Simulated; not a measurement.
**Run report: Fm⁺, atomic calculation**

Fm⁺ (Z = 100, 99 electrons) in the configuration [Rn] 5f12 7s1 (high spin). Computed at this level: scalar-relativistic Kohn-Sham, LDA (Slater exchange, Perdew-Wang correlation), spin-polarised, spherical densities, finite nucleus (the in-house radial solver).

**The input**
```
Z 100
configuration [Rn] 5f12 7s1
relativity scalar-relativistic
functional lda,pw
spin polarised
nucleus finite rms 5.8852 fm
c 137.035999084
```

Energies in input and log are in hartree, lengths in bohr (the nuclear radius in fm).

Hardware: 1 CPU thread, shared host.

**Log**
```
1s      1   1.0000       -5235.44460966
2s      1   1.0000       -1011.93788956
2p      1   3.0000        -813.93379628
3s      1   1.0000        -262.27986780
3p      1   3.0000        -208.34789346
3d      1   5.0000        -167.34501462
4s      1   1.0000         -70.05448887
4p      1   3.0000         -52.49465703
4d      1   5.0000         -36.88651086
4f      1   7.0000         -21.08952885
5s      1   1.0000         -16.28881331
5p      1   3.0000         -10.63745902
5d      1   5.0000          -5.28991292
5f      1   7.0000          -0.46121081
6s      1   1.0000          -2.47926549
6p      1   3.0000          -1.19143304
7s      1   1.0000          -0.37452794
1s      2   1.0000       -5235.44426481
2s      2   1.0000       -1011.93704428
2p      2   3.0000        -813.93298837
3s      2   1.0000        -262.26972394
3p      2   3.0000        -208.33723858
3d      2   5.0000        -167.33625646
4s      2   1.0000         -70.04689426
4p      2   3.0000         -52.48754988
4d      2   5.0000         -36.87867599
4f      2   7.0000         -21.07881121
5s      2   1.0000         -16.25791919
5p      2   3.0000         -10.59969837
5d      2   5.0000          -5.24736225
5f      2   5.0000          -0.42016887
6s      2   1.0000          -2.44211179
6p      2   3.0000          -1.16173040
7s      2   0.0000          -0.34373437
Etot -34675.902465004925
Ekin 42350.558517727346
Encl -89231.73538493532
Eh 12739.113867066868
Exc -533.8394648638148
err 1.2226200082856003e-08
it 16
```

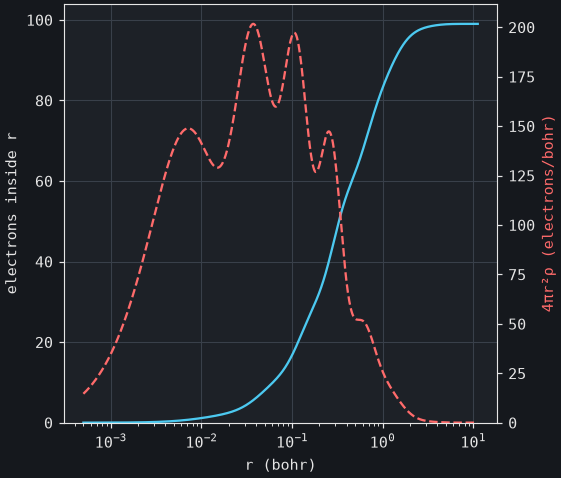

Figure 1. The number of electrons inside radius r (solid) and the radial density 4πr²ρ (dashed). The count levels off at 99 electrons. Half of them lie within 0.325 bohr, 90 % within 1.29 bohr and 99 % within 2.88 bohr. The radial density has minima at 0.0151, 0.0659 and 0.185 bohr, where the count stands at 1.8, 10.7 and 30.3; these part the shells that the density resolves.

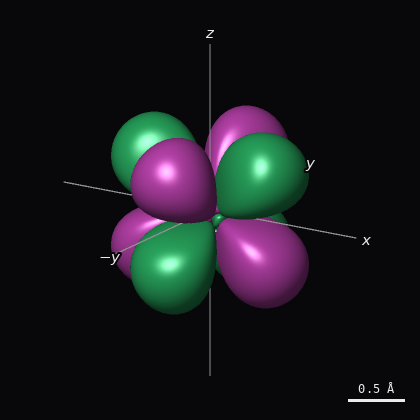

Figure 2. One occupied orbital of up spin is shown. The surface of constant |ψ| that holds about 90 % of the electron is drawn, green where ψ is positive and pink where it is negative. The radial function comes from the spherical calculation and is multiplied by a real spherical harmonic; the overall sign is chosen so that the largest lobe of P(r) is positive; at the scalar-relativistic level it is the large component. It is 5f(z(x²−y²)) of up spin. It has the plane xy and two diagonal planes as nodes and 1 radial node, at r = 0.370 bohr; the inner lobes are mostly hidden by the outer ones. The outermost maximum of P² lies at 0.826 bohr, ⟨r⟩ = 1.12 bohr, 90 % of the charge lies within 1.81 bohr, and the eigenvalue is −12.6 eV, with 7 electrons in the shell for this spin.

**Results in brief**

| quantity | value |
| --- | --- |
| outcome | converged |
| total energy | −34675.9025 hartree |
| kinetic energy | 42350.5585 hartree |
| electron–nucleus energy | −89231.7354 hartree |
| Hartree energy | 12739.1139 hartree |
| exchange–correlation energy | −533.839465 hartree |
| radius at density 0.001 e/bohr³ | 4.33 bohr |
| SCF iterations | 16 |

The run behind this took 0.36 s (wall time) on one thread (processor not recorded).
